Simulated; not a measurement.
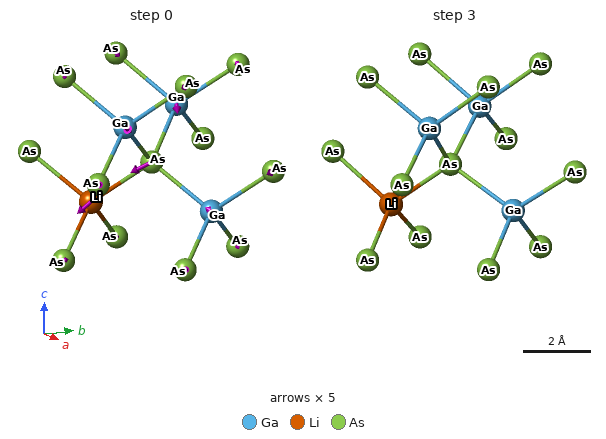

The structure of a defect cell of composition Ga31LiAs32 before (left) and after (right) a relaxation, at one scale. The purple arrows give the displacements, magnified 5 times.

A ball-and-stick model of the atoms within 4.2 Å of the atom that moves most (axes of the cell of the calculation), seen slightly off an axis.

All numbers below come from DFT, PBEsol, PAW, plane waves. Settings: plane-wave cutoff 420 eV; k-point mesh 1 × 1 × 1; mesh shifted by (0.25, 0.25, 0.25); collinear spin; atoms relaxed in a fixed cell; force threshold 0.03 eV/Å; at most 80 steps.

> What changed between the two?

The atom that moves furthest is an As atom (0.15 Å along [−1 −2 −1]). Largest moves by element: As 0.15 Å, Li 0.11 Å, Ga 0.08 Å. The cell doesn't change. Among the contacts that change: As–Li 2.515 → 2.428 Å, As–Ga 2.487 → 2.424 Å, As–Ga 2.422 → 2.473 Å, As–Ga 2.489 → 2.445 Å. Bond angles that change, for instance: As–Ga–As 109.4° → 115.1°, Ga–As–Ga 110.4° → 105.5°, As–Ga–As 110.2° → 115.1°. The energy falls by 0.388 eV per cell of the calculation in 3 geometry steps. Largest force component: 0.62 eV/Å at the start, 0.01 eV/Å at the end.

Cost: the PBEsol relaxation behind this (64 atoms in its input) took 16 s on one NVIDIA H100 GPU, with 4 threads of AMD EPYC 7R13. Launch command: `dft run in.yaml --threads 4 --pin off --max-ram 42750MiB --runs-dir r --events-out ev --progress --plain --backend cuda --devices 0, --max-vram 37GiB`. The host was shared, so the time is rough. The program was a development build.
